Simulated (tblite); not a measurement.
# Frequency calculation of C₃H₅AlCl₃N

The run: frequency calculation of C₃H₅AlCl₃N. Method and program: GFN2-xTB harmonic vibrations, gas phase (tblite 0.8.0).

It belongs to a series of runs on one base structure; here: H on Al replaced by CCl3.

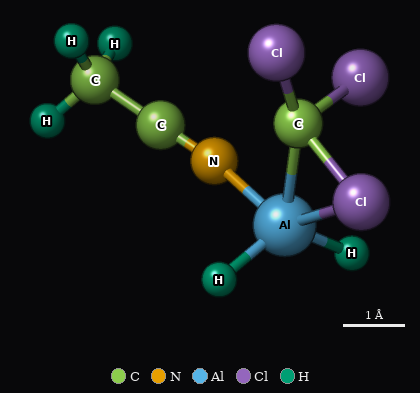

The structure as given in the input (ball-and-stick view, seen at a tilt). Sticks mark near contacts.

### Input file
```
{"job": {"kind": "ir", "xc": "GFN2-xTB", "basis": "xTB"}, "charge": 0, "multiplicity": 1}
C      2.489388     1.012317     0.778095
C      1.318573     0.698217     0.037044
N      0.382362     0.431622    -0.570167
Al    -1.512573     0.192208    -1.102054
C     -1.680561    -1.308167     0.338994
Cl    -1.931743    -2.041794     1.906334
Cl    -0.682881    -2.397961    -0.665651
Cl    -3.282010    -1.230281    -0.529860
H      2.340406     0.724432     1.819255
H      2.682804     2.083504     0.723108
H      3.340326     0.467267     0.368573
H     -1.397527    -0.137418    -2.605448
H     -2.070952     1.506538    -0.515949
```

The first line tells a small driver script what to run in tblite; the rest is the geometry in Å.

Run on 1 CPU thread, shared host.

Run as:
```bash
OMP_NUM_THREADS=1 python <driver script> task.json out
```

### What the program printed
```
mode    cm-1     km/mol
  1      22.7      4.90
  2      24.0      0.06
  3      30.4      4.72
  4      83.2      2.22
  5     107.7      3.65
  6     140.6      1.44
  7     160.4     10.28
  8     229.2      0.71
  9     247.2      3.56
 10     282.7     20.71
 11     325.7     27.28
 12     366.0      1.14
 13     368.3      3.18
 14     371.8      6.24
 15     411.4     62.08
 16     499.6      3.90
 17     524.8     48.33
 18     607.0     46.89
 19     631.3    481.21
 20     767.6    205.38
 21     801.9    162.58
 22     981.2     15.85
 23     983.0     17.46
 24    1022.8     26.68
 25    1352.8     61.57
 26    1384.4     21.45
 27    1385.6     20.67
 28    1794.0    171.81
 29    1803.5    253.40
 30    2372.7    227.78
 31    3010.2      1.41
 32    3011.8      2.48
 33    3016.8      3.65
```

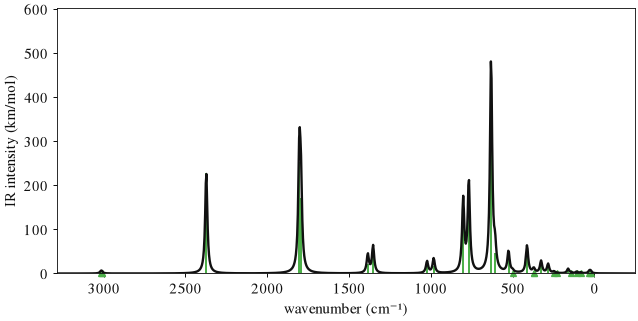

Harmonic infrared spectrum, unscaled: sticks (degenerate modes added up, dark ones marked on the axis) with a Lorentzian envelope of 16 cm⁻¹ full width, scaled to the tallest stick. 33 modes from 23 to 3017 cm⁻¹, none imaginary. The strongest line is at 631 cm⁻¹ (481 km/mol).

### Key numbers

- outcome: converged
- total energy: −724.3537 eV
- zero-point energy: 41.6330 kcal/mol
- wall time: 0.51 s
- peak memory: 0.18 GiB

Hardware: one thread of Arm Neoverse V2. The machine was shared with other jobs.
